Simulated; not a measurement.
# MnO, 108 atoms: molecular dynamics on a GPU

Wanted: a few steps of dynamics of MnO in a cell of 108 atoms; the run's time is noted too.

All numbers below are computed with a development build (DFT, PBE, PAW, task md).

## Step 1: The cell

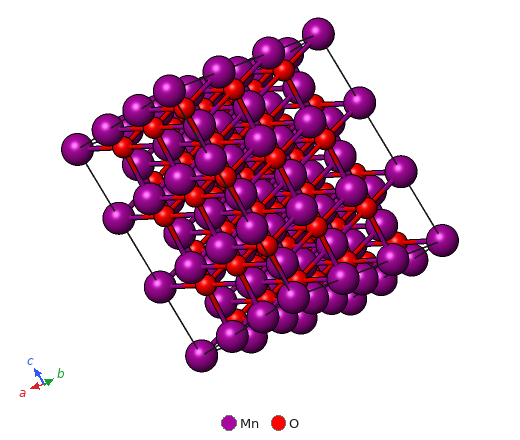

The cell, seen slightly off an axis (manganese purple, oxygen red).

It holds 54 Mn, 54 O; a = 16.314 Å, b = 16.314 Å, c = 16.314 Å, α = 33.56°, β = 33.56°, γ = 33.56°; 10.94 Å³ an atom; space group Fm-3m.

## Step 2: Running it

input.yaml reads:

```yaml
crystal:
  lattice:
    - [13.32, 6.66, 6.66]
    - [6.66, 13.32, 6.66]
    - [6.66, 6.66, 13.32]
  atoms:
    - { symbol: Mn, position: [0.0, 0.0, 0.0], spin: 5.0 }
    - { symbol: Mn, position: [0.166666667, 0.166666667, 0.166666667], spin: -5.0 }
    - { symbol: O, position: [0.083333333, 0.083333333, 0.083333333] }
    - { symbol: O, position: [0.25, 0.25, 0.25] }
    - { symbol: Mn, position: [0.0, 0.0, 0.333333333], spin: 5.0 }
    - { symbol: Mn, position: [0.166666667, 0.166666667, 0.5], spin: -5.0 }
    - { symbol: O, position: [0.083333333, 0.083333333, 0.416666667] }
    - { symbol: O, position: [0.25, 0.25, 0.583333333] }
    # [... 96 atom lines left out ...]
    - { symbol: Mn, position: [0.666666667, 0.666666667, 0.666666667], spin: 5.0 }
    - { symbol: Mn, position: [0.833333333, 0.833333333, 0.833333333], spin: -5.0 }
    - { symbol: O, position: [0.75, 0.75, 0.75] }
    - { symbol: O, position: [0.916666667, 0.916666667, 0.916666667] }
kpoints:
  mp_grid: { grid: [1, 1, 1] }
hamiltonian:
  xc: pbe
  pseudopotentials: { kind: paw }
magnetization:
  spin_polarized: true
scf:
  occupations: { method: fermi_dirac, width: "0.02 eV" }
output:
  forces: true
md:
  ensemble: nvt_langevin
  temperature: 600
  timestep: 1.5
  n_steps: 10
  seed: 7
  initial_velocities: maxwell_boltzmann
```

The run is started by

```bash
> dft run input.yaml --threads 11 --backend cuda --devices 1 --events-out ev
```

Output is read from the event file ev (JSON lines; wall_s counts from the launch). Shown abridged and rounded, without the events on hardware, phases and memory, routine notices, empty fields, tables of k points and occupations, and bookkeeping fields. Long arrays show their count and first entries.

ev (excerpt; [...] marks lines left out):

```text
{"event":"deck_notice","wall_s":0.001,"data":{"kind":"symmetry_auto_disabled","severity":"warning","detail":"md: disabling space-group detection — thermal motion breaks the input geometry's symmetry, so the full k-mesh is solved, and no spatial operation symmetrises the density"}}
{"event":"step_started","wall_s":0.001,"data":{"kind":"md"}}
{"event":"scf_started","wall_s":0.773,"data":{"index":0,"role":"production"}}
[...]
{"event":"density_extrapolation","wall_s":14.988,"data":{"scheme":"transplant","delta_rho_rms_e_ang3":0.05554,"sad_shift_rms_e_ang3":0.02672,"n_densities":4,"n_orbital_sets":3}}
[... left out: 1 scf_started, 1 setup, 9 scf_iter, 1 scf_done ...]
[...]
[... left out: 7 density_extrapolation, 7 scf_started, 7 setup, 48 scf_iter, 7 scf_done, 6 md_step ...]
[...]
{"event":"density_extrapolation","wall_s":57.001,"data":{"scheme":"transplant","delta_rho_rms_e_ang3":0.05668,"sad_shift_rms_e_ang3":0.02308,"n_densities":4,"n_orbital_sets":3}}
{"event":"scf_started","wall_s":57.002,"data":{"index":10,"role":"production"}}
[... left out: 1 setup, 9 scf_iter ...]
[...]
{"event":"device_alloc_peak","wall_s":63.737,"data":{"alloc_peak_gib":[7.622169]}}
{"event":"step_finished","wall_s":63.737,"data":{"kind":"md"}}
```

Run time: 65 s. Hardware: 1 × NVIDIA GB300 Max-Q with 11 threads of Arm Neoverse V2 (Grace), host not shared; peak host memory 3.2 GiB. Peak allocation on the GPU: 7.6 GiB.

## Step 3: What the events give

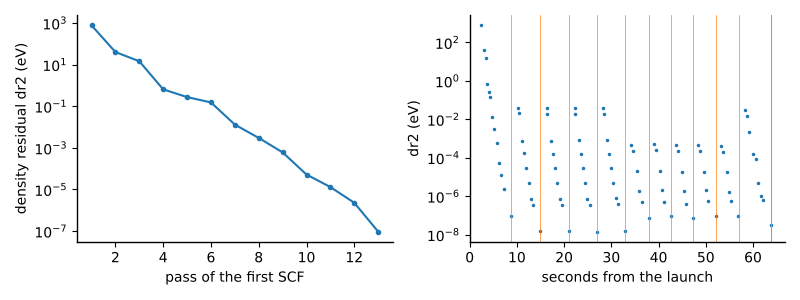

Density residual in the first SCF (left) and of all passes against time (right; orange lines mark finished steps).

Time by stage:

| stage | seconds | share (%) |
| --- | --- | --- |
| start-up | 0.77 | 1 |
| first SCF | 8.1 | 13 |
| all after it | 55 | 86 |

Steps of the run:

| time (fs) | T (K) | potential (meV/atom) | SCF passes |
| --- | --- | --- | --- |
| 0.0 | 594 | 0.0 | 13 |
| 1.5 | 574 | 0.3 | 9 |
| 3.0 | 577 | 1.4 | 9 |
| 4.5 | 575 | 3.1 | 9 |
| 6.0 | 551 | 5.5 | 9 |
| 7.5 | 534 | 8.4 | 6 |
| 9.0 | 526 | 11.9 | 6 |
| 10.5 | 491 | 15.8 | 6 |
| 12.0 | 454 | 20.0 | 6 |
| 13.5 | 424 | 24.4 | 6 |
| 15.0 | 401 | 28.8 | 9 |

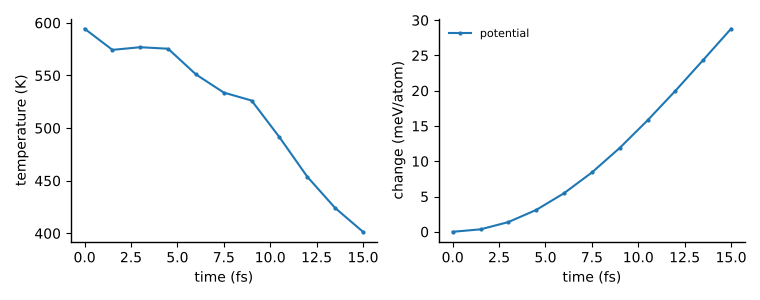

Temperature and energies against time.

## Step 4: Summary of results

```
                        quantity                                                                                      value
  time per pass of the first SCF                                                                                     0.62 s
                     free energy                                                       -241176.7176 eV (-2233.1178 eV/atom)
            electrons solved for                                                                                       1134
               SCF passes in all                                                                                         88
total and absolute magnetisation                                                                            0.00, 243.26 μB
                    site moments                                                     Mn -4.02 to +4.02, O -0.02 to +0.05 μB
                   largest force                                                                                 1.527 eV/Å
                           steps                                                                              10 of 1.50 fs
     temperature, first and last                                                                                 594, 401 K
            time a step (median)                                                                                      5.5 s
                       wall time  65 s (1 × NVIDIA GB300 Max-Q with 11 threads of Arm Neoverse V2 (Grace), host not shared)
```

What this shows: The largest share of the engine's clock (86 %) was the work after the first SCF. The state found has moments that cancel. Another start could end lower. At 5.5 s a step, one picosecond costs about 61 min on this hardware. 15 fs are too few for averages. The k sampling stands for a supercell only 8 Å thick at its thinnest, so the values belong to these settings.
